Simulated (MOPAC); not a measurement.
# Run report: CH₆FGeP, geometry relaxation

CH₆FGeP, SMILES F[CH2][GeH2][PH2], computed with PM6-D3, closed shell, dispersion D3, in an applied electric field, COSMO solvent dichloromethane (MOPAC 23.2.5).

The geometry comes from this level: GFN2-xTB.

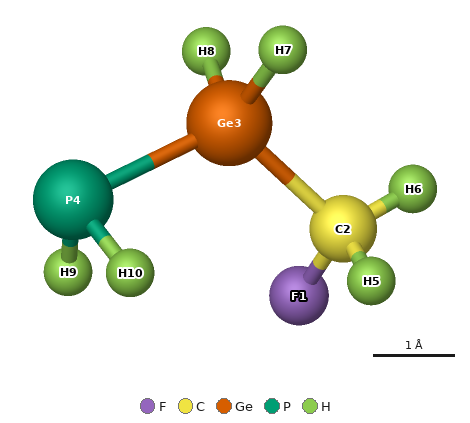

Fig. 1: The starting structure (ball-and-stick view, seen at a tilt; atoms are numbered from 1 in the order of the input). Sticks mark near contacts. Bond lengths as drawn: C–F 1.38 Å, C–Ge 2.01 Å, C–H 1.09 Å, Ge–H 1.51 Å, Ge–P 2.30 Å and H–P 1.39 Å.

Key numbers:

```csv
quantity,value
outcome,converged
heat of formation,−99.44 kcal/mol
basis functions,27
HOMO,−9.44 eV
LUMO,1.05 eV
dipole moment,2.76 D
hardware,"1 thread of Arm Neoverse N1, 98 GiB of memory available, shared host"
peak memory,0.072 GiB
```

Settings chosen away from the usual ones: converger; damp; field; itry. MOPAC's energies along a path are heats of formation.

The input (run.mop):
```
PM6-D3 PL FIELD=(-0.2,0,0.05) EPS=8.93 PULAY BFGS ITRY=100 DAMP=0.5 CYCLES=200 AUX(PRECISION=9) THREADS=1


F    0.000000  1    0.000000  1    0.000000  1     0   0   0
C    1.379436  1    0.000000  1    0.000000  1     1   0   0
Ge   2.007461  1  108.310190  1    0.000000  1     2   1   0
P    2.296189  1  115.084444  1   57.012500  1     3   2   1
H    1.092895  1  106.811560  1  121.919996  1     2   1   3
H    1.090541  1  106.958989  1  238.627496  1     2   1   3
H    1.512055  1  106.187661  1  181.824431  1     3   2   1
H    1.508371  1  106.636463  1  293.300199  1     3   2   1
H    1.388387  1   91.923242  1  313.402696  1     4   3   2
H    1.390818  1   92.434184  1   45.883640  1     4   3   2
```

File mol.sdf:
```

     RDKit          3D

 10  9  0  0  0  0  0  0  0  0999 V2000
   -1.4960    0.5700   -1.2432 F   0  0  0  0  0  0  0  0  0  0  0  0
   -1.2034   -0.5440   -0.4841 C   0  0  0  0  0  0  0  0  0  0  0  0
    0.7585   -0.5203   -0.0595 Ge  0  0  0  0  0  4  0  0  0  0  0  0
    1.4973    1.3645    1.0241 P   0  0  0  0  0  0  0  0  0  0  0  0
   -1.8328   -0.4929    0.4079 H   0  0  0  0  0  0  0  0  0  0  0  0
   -1.4905   -1.4152   -1.0739 H   0  0  0  0  0  0  0  0  0  0  0  0
    1.0340   -1.7796    0.7308 H   0  0  0  0  0  0  0  0  0  0  0  0
    1.4856   -0.7159   -1.3665 H   0  0  0  0  0  0  0  0  0  0  0  0
    0.8141    2.1943    0.1453 H   0  0  0  0  0  0  0  0  0  0  0  0
    0.4331    1.3390    1.9192 H   0  0  0  0  0  0  0  0  0  0  0  0
  2  1  1  0
  3  2  1  0
  4  3  1  0
  5  2  1  0
  6  2  1  0
  7  3  1  0
  8  3  1  0
  9  4  1  0
 10  4  1  0
M  END
$$$$
```

Run as:
```bash
obabel mol.sdf -omopin -xk "PM6-D3 PL FIELD=(-0.2,0,0.05) EPS=8.93 PULAY BFGS ITRY=100 DAMP=0.5 CYCLES=200 AUX(PRECISION=9) THREADS=1" -O run.mop
mopac run.mop
```

Output:
```
MOPAC v23.2.5
PM6-D3 CALCULATION RESULTS

 *  PM6-D3     - CORRECT DISPERSION USING D3 METHOD
 *  FIELD      - AN EXTERNAL ELECTRIC FIELD IS TO BE USED
 *  EPS=8.93   - USE COSMO IMPLICIT SOLVATION MODEL
 *  PULAY      - PULAY'S METHOD TO BE USED IN SCF
 *  BFGS       - USE THE BFGS GEOMETRY OPTIMIZER
 *  THREADS=1  - MULTI-THREADING NOT USED
 *  CYCLES=    - DO A MAXIMUM OF 200 STEPS
 *  ITRY=      - DO A MAXIMUM OF   100 ITERATIONS FOR SCF
 *  DAMP=      - DAMP SCF OSCILLATIONS USING DAMP=  0.50
 *  AUX        - OUTPUT AUXILIARY INFORMATION
 *  PL         - MONITOR CONVERGENCE IN DENSITY MATRIX
PM6-D3 PL FIELD=(-0.2,0,0.05) EPS=8.93 PULAY BFGS ITRY=100 DAMP=0.5 CYCLES=200 AUX(PRECISION=9) THREADS=1

  ATOM    CHEMICAL      BOND LENGTH      BOND ANGLE     TWIST ANGLE
 NUMBER    SYMBOL       (ANGSTROMS)      (DEGREES)       (DEGREES)
   (I)                     NA:I           NB:NA:I       NC:NB:NA:I       NA    NB    NC
     1       F          0.00000000  *    0.0000000  *    0.0000000  *     0     0     0
     2       C          1.37943600  *    0.0000000  *    0.0000000  *     1     0     0
     3      Ge          2.00746100  *  108.3101900  *    0.0000000  *     2     1     0
     4       P          2.29618900  *  115.0844440  *   57.0125000  *     3     2     1
     5       H          1.09289500  *  106.8115600  *  121.9199960  *     2     1     3
     6       H          1.09054100  *  106.9589890  * -121.3725040  *     2     1     3
     7       H          1.51205500  *  106.1876610  * -178.1755690  *     3     2     1
     8       H          1.50837100  *  106.6364630  *  -66.6998010  *     3     2     1
     9       H          1.38838700  *   91.9232420  *  -46.5973040  *     4     3     2
    10       H          1.39081800  *   92.4341840  *   45.8836400  *     4     3     2

          CARTESIAN COORDINATES

    NO.       ATOM           X           Y           Z

     1         F          0.0000      0.0000      0.0000
     2         C          1.3794      0.0000      0.0000
     3        Ge          2.0101      1.9058      0.0000
     4         P          1.2410      3.1857      1.7444
     5         H          1.6955     -0.5532      0.8880
     6         H          1.6975     -0.5430     -0.8906
     7         H          3.5204      1.8501     -0.0462
     8         H          1.6031      2.4954     -1.3274
     9         H         -0.0576      2.7267      1.5699
    10         H          1.5284      2.1942      2.6764

           Empirical Formula: C H6 F Ge P  =    10 atoms

      MOLECULAR POINT GROUP   :   C1

      RHF CALCULATION, NO. OF DOUBLY OCCUPIED LEVELS = 13

          Geometry optimization using BFGS

          THE ELECTRIC FIELD IS  -0.20000   0.00000   0.05000 VOLTS/ANGSTROM

 ITERATION   1 PLS= 0.100E+01 0.000E+00 ENERGY     3238.125537 DELTAE 3138.1255366
 ITERATION   2 PLS= 0.112E+01 0.000E+00 ENERGY      -25.435160 DELTAE-3263.5606961
 ITERATION   3 PLS= 0.161E+00 0.000E+00 ENERGY      -63.602647 DELTAE  -38.1674878
 ITERATION   4 PLS= 0.110E+00 0.000E+00 ENERGY     -109.281197 DELTAE  -45.6785497
 ITERATION   5 PLS= 0.164E-01 0.000E+00 ENERGY      -82.824282 DELTAE   26.4569154
 ITERATION   6 PLS= 0.978E-02 0.000E+00 ENERGY      -83.072105 DELTAE   -0.2478231
 ITERATION   7 PLS= 0.750E-02 0.000E+00 ENERGY      -83.512376 DELTAE   -0.4402709
 ITERATION   8 PLS= 0.114E-04 0.000E+00 ENERGY      -83.271977 DELTAE    0.2403991
 ITERATION   9 PLS= 0.138E-05 0.000E+00 ENERGY      -83.274268 DELTAE   -0.0022910
 ITERATION  10 PLS= 0.221E-06 0.000E+00 ENERGY      -83.274875 DELTAE   -0.0006070
 ITERATION  11 PLS= 0.319E-07 0.000E+00 ENERGY      -83.274975 DELTAE   -0.0001000
 ITERATION   1 PLS= 0.173E-08 0.000E+00 ENERGY      -87.579355 DELTAE -187.5793550
 ITERATION   2 PLS= 0.212E-01 0.000E+00 ENERGY      -88.030645 DELTAE   -0.4512901
 ITERATION   3 PLS= 0.583E-04 0.000E+00 ENERGY      -88.105538 DELTAE   -0.0748930
 ITERATION   4 PLS= 0.113E-04 0.000E+00 ENERGY      -88.124059 DELTAE   -0.0185211
 ITERATION   5 PLS= 0.243E-06 0.000E+00 ENERGY      -88.124511 DELTAE   -0.0004516
 ITERATION   1 PLS= 0.158E-07 0.000E+00 ENERGY      -90.487556 DELTAE -190.4875556
 ITERATION   2 PLS= 0.437E-02 0.000E+00 ENERGY      -90.661384 DELTAE   -0.1738280
 ITERATION   3 PLS= 0.173E-04 0.000E+00 ENERGY      -90.681193 DELTAE   -0.0198090
 ITERATION   4 PLS= 0.231E-05 0.000E+00 ENERGY      -90.685136 DELTAE   -0.0039436
 ITERATION   1 PLS= 0.794E-07 0.000E+00 ENERGY      -96.007747 DELTAE -196.0077465
 ITERATION   2 PLS= 0.306E-01 0.000E+00 ENERGY      -97.944797 DELTAE   -1.9370505
 ITERATION   3 PLS= 0.165E-03 0.000E+00 ENERGY      -98.151108 DELTAE   -0.2063110
 ITERATION   4 PLS= 0.221E-04 0.000E+00 ENERGY      -98.195537 DELTAE   -0.0444289
 CYCLE:     1 TIME:   0.016 TIME LEFT:  2.00D  GRAD.:    16.106 HEAT: -98.19816
 ITERATION   1 PLS= 0.105E-05 0.000E+00 ENERGY      -97.617003 DELTAE -197.6170033
 ITERATION   2 PLS= 0.176E-01 0.000E+00 ENERGY      -98.896880 DELTAE   -1.2798766
 ITERATION   3 PLS= 0.120E-03 0.000E+00 ENERGY      -99.051283 DELTAE   -0.1544032
 ITERATION   4 PLS= 0.173E-04 0.000E+00 ENERGY      -99.084555 DELTAE   -0.0332720
 CYCLE:     2 TIME:   0.012 TIME LEFT:  2.00D  GRAD.:    11.144 HEAT: -99.08578
 ITERATION   1 PLS= 0.512E-06 0.000E+00 ENERGY      -98.976784 DELTAE -198.9767839
 ITERATION   2 PLS= 0.855E-02 0.000E+00 ENERGY      -99.268705 DELTAE   -0.2919209
 ITERATION   3 PLS= 0.302E-04 0.000E+00 ENERGY      -99.307886 DELTAE   -0.0391808
 ITERATION   4 PLS= 0.489E-05 0.000E+00 ENERGY      -99.317407 DELTAE   -0.0095218
 CYCLE:     3 TIME:   0.012 TIME LEFT:  2.00D  GRAD.:     9.709 HEAT: -99.31795
 ITERATION   1 PLS= 0.221E-06 0.000E+00 ENERGY      -99.356988 DELTAE -199.3569880
 ITERATION   2 PLS= 0.191E-02 0.000E+00 ENERGY      -99.408717 DELTAE   -0.0517291
 ITERATION   3 PLS= 0.555E-05 0.000E+00 ENERGY      -99.415401 DELTAE   -0.0066835
 ITERATION   4 PLS= 0.848E-06 0.000E+00 ENERGY      -99.416907 DELTAE   -0.0015060
 TEST ON GRADIENT SATISFIED
                    HOWEVER, A COMPONENT OF GRADIENT IS LARGER THAN  1.00

 CYCLE:     4 TIME:   0.008 TIME LEFT:  2.00D  GRAD.:     3.130 HEAT: -99.41698
 ITERATION   1 PLS= 0.347E-07 0.000E+00 ENERGY      -99.362811 DELTAE -199.3628112
 ITERATION   2 PLS= 0.838E-03 0.000E+00 ENERGY      -99.427787 DELTAE   -0.0649760
 ITERATION   3 PLS= 0.662E-05 0.000E+00 ENERGY      -99.435009 DELTAE   -0.0072214
 ITERATION   4 PLS= 0.807E-06 0.000E+00 ENERGY      -99.436268 DELTAE   -0.0012593
 TEST ON GRADIENT SATISFIED
PETERS TEST SATISFIED
 ITERATION   1 PLS= 0.121E-07 0.000E+00 ENERGY      -99.436293 DELTAE -199.4362928
 ITERATION   2 PLS= 0.560E-04 0.000E+00 ENERGY      -99.436296 DELTAE   -0.0000030
 ITERATION   3 PLS= 0.630E-09 0.000E+00 ENERGY      -99.436297 DELTAE   -0.0000012
 ITERATION   4 PLS= 0.273E-09 0.000E+00 ENERGY      -99.436298 DELTAE   -0.0000010

 -------------------------------------------------------------------------------
 PM6-D3 PL FIELD=(-0.2,0,0.05) EPS=8.93 PULAY BFGS ITRY=100 DAMP=0.5 CYCLES=200 AUX(PRECISION=9) THREADS=1

     PETERS TEST WAS SATISFIED IN BFGS OPTIMIZATION
     SCF FIELD WAS ACHIEVED

                              PM6-D3 CALCULATION

          FINAL HEAT OF FORMATION =        -99.43630 KCAL/MOL =    -416.04147 KJ/MOL
          VAN DER WAALS AREA      =        129.22 SQUARE ANGSTROMS

          DIELECTRIC ENERGY       =         -0.25774 EV
          COSMO AREA              =        129.22 SQUARE ANGSTROMS
          COSMO VOLUME            =        121.92 CUBIC ANGSTROMS

          GRADIENT NORM           =          1.83482          =       0.58022 PER ATOM
          IONIZATION POTENTIAL    =          9.441086 EV
          HOMO LUMO ENERGIES (EV) =         -9.441  1.052
          NO. OF FILLED LEVELS    =         13
          MOLECULAR WEIGHT        =        140.6206         POINT GROUP:  C1

          MOLECULAR DIMENSIONS (Angstroms)

            Atom       Atom       Distance
            H    10    H     6     4.63116
            F     1    H     7     3.83699
            H     8    H     5     3.59413

          SCF CALCULATIONS        =          9

          WALL-CLOCK TIME         =      0.082 SECONDS
          COMPUTATION TIME        =      0.084 SECONDS

  ATOM    CHEMICAL      BOND LENGTH      BOND ANGLE     TWIST ANGLE
 NUMBER    SYMBOL       (ANGSTROMS)      (DEGREES)       (DEGREES)
   (I)                     NA:I           NB:NA:I       NC:NB:NA:I       NA    NB    NC
     1       F          0.01000000  *    0.0100000  *   -0.0100000  *     0     0     0
     2       C          1.37226363  *   -0.5729578  *   -0.5729578  *     1     0     0
     3      Ge          1.96586745  *  106.8624738  *   -0.5729578  *     2     1     0
     4       P          2.29984419  *  107.8116714  *   59.3307878  *     3     2     1
     5       H          1.10567198  *  107.5791384  *  122.3982365  *     2     1     3
     6       H          1.10735480  *  107.4295391  * -120.8512777  *     2     1     3
     7       H          1.52648473  *  108.5700119  *  176.4553131  *     3     2     1
     8       H          1.52270333  *  108.9862535  *  -59.0554613  *     3     2     1
     9       H          1.45430693  *  102.9315205  *  -51.4861080  *     4     3     2
    10       H          1.45449752  *  103.1086233  *   53.4284010  *     4     3     2

                             CARTESIAN COORDINATES

   1    F        0.010000000     0.009999999    -0.009999994
   2    C        1.382263629     0.009999999    -0.009999994
   3   Ge        1.952513535     1.891342574    -0.009999994
   4    P        1.087726396     2.888570765     1.873338113
   5    H        1.716201789    -0.554754345     0.879971002
   6    H        1.713952619    -0.531791266    -0.917016692
   7    H        3.475671155     1.937631403     0.079464209
   8    H        1.387661035     2.580209368    -1.244920896
   9    H       -0.323131262     2.542156012     1.806359448
  10    H        1.541032410     2.016917469     2.945857213

           Empirical Formula: C H6 F Ge P  =    10 atoms

      MOLECULAR POINT GROUP   :   C1

                  EIGENVALUES
 -41.06389 -24.05899 -20.98330 -18.35912 -17.07531 -16.69144 -15.57650 -14.48147
 -13.19078 -11.98335 -11.58353 -11.20295  -9.44109   1.05177   1.24854   2.69023
   3.16340   3.45140   4.30376   4.58805   5.53142   5.94058 135.41519 135.60200
 135.82285 135.94671 136.07836

              NET ATOMIC CHARGES AND DIPOLE CONTRIBUTIONS

  ATOM NO.   TYPE          CHARGE      No. of ELECS.   s-Pop       p-Pop       d-Pop
    1          F          -0.222064        7.2221     1.97074     5.25132
    2          C          -0.187648        4.1876     1.13975     3.04790
    3         Ge          -0.239954        4.2400     1.22893     3.01103
    4          P          -0.108148        5.1081     1.60744     3.48683     0.01388
    5          H           0.161359        0.8386     0.83864
    6          H           0.165506        0.8345     0.83449
    7          H           0.162945        0.8371     0.83705
    8          H           0.142524        0.8575     0.85748
    9          H           0.052067        0.9479     0.94793
   10          H           0.073413        0.9266     0.92659
 DIPOLE           X         Y         Z       TOTAL
 POINT-CHG.     2.754     0.077    -0.288     2.770
 HYBRID        -0.791    -1.987    -0.087     2.140
 SUM            1.962    -1.910    -0.376     2.764

          ATOMIC ORBITAL ELECTRON POPULATIONS

     Atom    s        px        py        pz      x^2-y^2     xz        z^2       yz        xy
    1  F   1.97074   1.26597   1.99098   1.99438
    2  C   1.13975   0.78627   1.08496   1.17667
    3 Ge   1.22893   1.08422   0.90546   1.02135
    4  P   1.60744   1.03567   1.45775   0.99340   0.00271   0.00228   0.00330   0.00401   0.00158
    5  H   0.83864
    6  H   0.83449
    7  H   0.83705
    8  H   0.85748
    9  H   0.94793
   10  H   0.92659

 *                    *
 * JOB ENDED NORMALLY *
 *                    *

 TOTAL JOB TIME:             0.08 SECONDS

 == MOPAC DONE ==
```

Trajectory as extended XYZ (Å, eV, eV/Å), 4 frames, from step=0 to step=3:
```
10
Properties=species:S:1:pos:R:3 step=0 energy=-4.25828
F     0.0100    0.0100   -0.0100
C     1.3818    0.0100   -0.0100
Ge    1.9683    1.8901   -0.0100
P     1.1207    3.0227    1.8158
H     1.7222   -0.5400    0.8864
H     1.7378   -0.5185   -0.9130
H     3.4984    1.8436    0.0378
H     1.4033    2.5121   -1.2853
H    -0.2731    2.6487    1.6635
H     1.5203    2.0865    2.8505
10
Properties=species:S:1:pos:R:3 step=1 energy=-4.29677
F     0.0100    0.0100   -0.0100
C     1.3806    0.0100   -0.0100
Ge    1.9389    1.8958   -0.0100
P     1.0975    2.9161    1.8759
H     1.6960   -0.5553    0.8876
H     1.6924   -0.5321   -0.9237
H     3.4643    1.9110    0.0652
H     1.3768    2.5352   -1.2761
H    -0.3173    2.5563    1.7989
H     1.5502    2.0139    2.9334
10
Properties=species:S:1:pos:R:3 step=2 energy=-4.30683
F     0.0100    0.0100   -0.0100
C     1.3866    0.0100   -0.0100
Ge    1.9634    1.8893   -0.0100
P     1.0913    2.8824    1.8690
H     1.7409   -0.5561    0.8721
H     1.7368   -0.5308   -0.9116
H     3.4869    1.9204    0.0761
H     1.3909    2.5718   -1.2440
H    -0.3305    2.5527    1.8024
H     1.5247    2.0050    2.9538
10
Properties=species:S:1:pos:R:3 step=3 energy=-4.31113
F     0.0100    0.0100   -0.0100
C     1.3828    0.0100   -0.0100
Ge    1.9523    1.8923   -0.0100
P     1.0670    2.8952    1.8587
H     1.7141   -0.5575    0.8791
H     1.7171   -0.5319   -0.9163
H     3.4762    1.9333    0.0766
H     1.3729    2.5810   -1.2373
H    -0.3475    2.5559    1.7799
H     1.5024    2.0243    2.9423
```

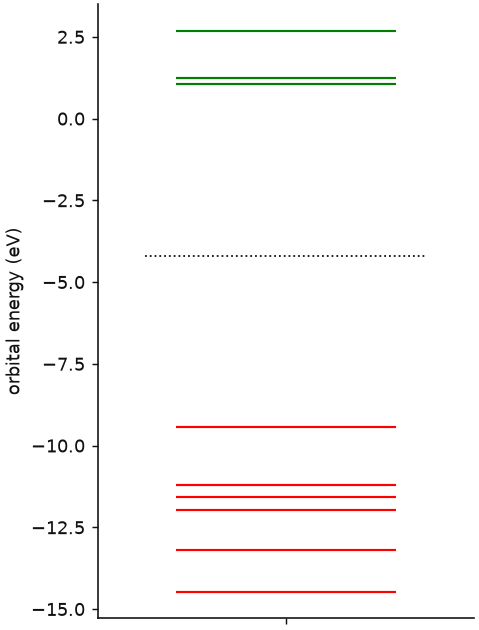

Fig. 2: Orbital energies near the frontier; the dotted line parts filled from empty levels, and levels within 0.02 eV of each other stand side by side. Highest filled −9.44 eV, lowest empty 1.05 eV, 10.49 eV apart.
